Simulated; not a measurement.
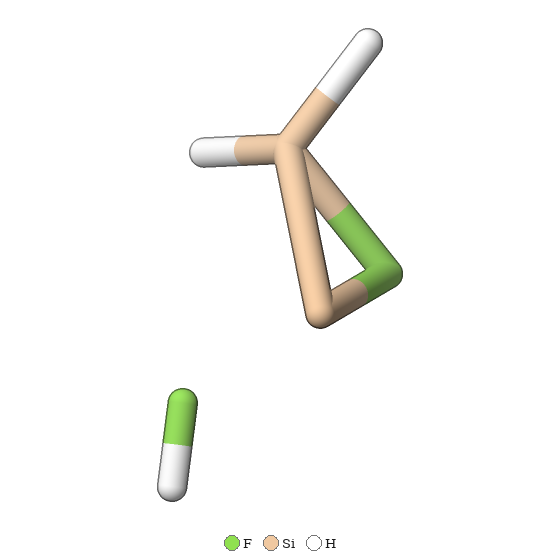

Charge +1, singlet. Computed geometry: PBE0-D4/def2-TZVP optimisation. No frequency run is at hand to confirm it as a minimum. Properties computed with RKS r2SCAN-D4/def2-TZVPP.

Computed properties:

The species is F2H3Si2(+).
- dispersion correction: −2.6 kJ/mol

Run time: the r2SCAN-D4/def2-TZVPP run behind this (7 atoms in its input) took 4.4 s of wall time on 2 threads of Arm Neoverse V1. The host was shared with other jobs. The program was a development build.
